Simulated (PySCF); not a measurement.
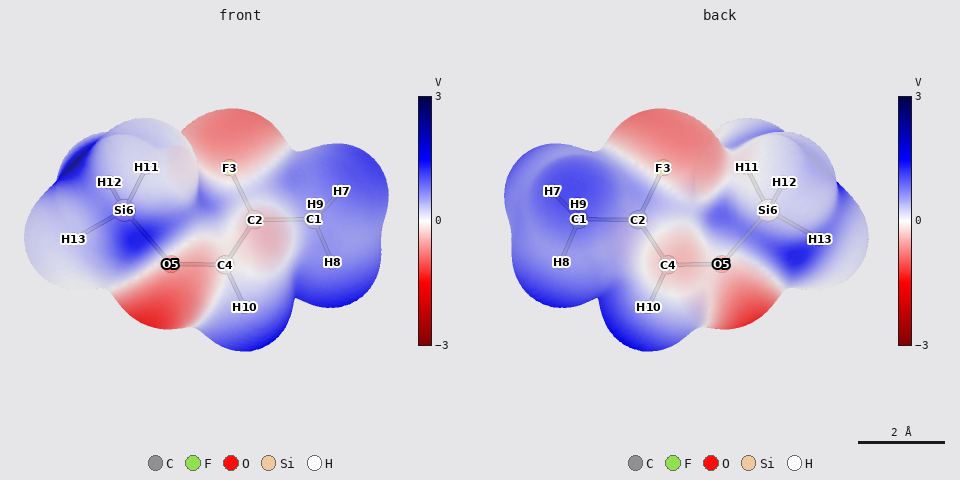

Figure 1: C3H7FOSi (SMILES C/C(F)=C/O[SiH3]). The electrostatic potential painted on the density surface at 0.004 e/bohr³, seen from the front and from behind; red is negative and blue positive.

Geometry: PBE0-D3(BJ)/def2-SVP.

These are results of PBE0/pcSseg-1, SCF density, gas phase, non-relativistic in PySCF, not measurements.

| atom | x (Å) | y (Å) | z (Å) |
| --- | --- | --- | --- |
| C | -2.2788 | 0.4466 | -0.3357 |
| C | -0.8217 | 0.2048 | -0.2376 |
| F | -0.1198 | 1.2540 | 0.2498 |
| C | -0.1588 | -0.9085 | -0.5680 |
| O | 1.1664 | -1.1098 | -0.4724 |
| Si | 2.4117 | -0.1032 | 0.0478 |
| H | -2.4876 | 1.3184 | -0.9770 |
| H | -2.7878 | -0.4284 | -0.7607 |
| H | -2.7119 | 0.6556 | 0.6565 |
| H | -0.7108 | -1.7661 | -0.9614 |
| H | 2.5305 | 1.1101 | -0.8095 |
| H | 2.2537 | 0.2731 | 1.4811 |
| H | 3.6272 | -0.9466 | -0.1141 |

Where is the surface potential most negative and most positive?

Answer. The most negative region (about −1.3 V) lies over O5, the most positive (about +2.3 V) over Si6. O5 is a likely acceptor of a hydrogen bond.

How polar is the molecule by this calculation?

Answer. Its dipole moment is 1.43 D.

Time and hardware: the PBE0/pcSseg-1 NMR shielding run behind this (13 atoms in its input) took 18 s (wall time) on one thread of Arm Neoverse V2, with a peak memory of 0.78 GiB. The host was shared with other jobs.
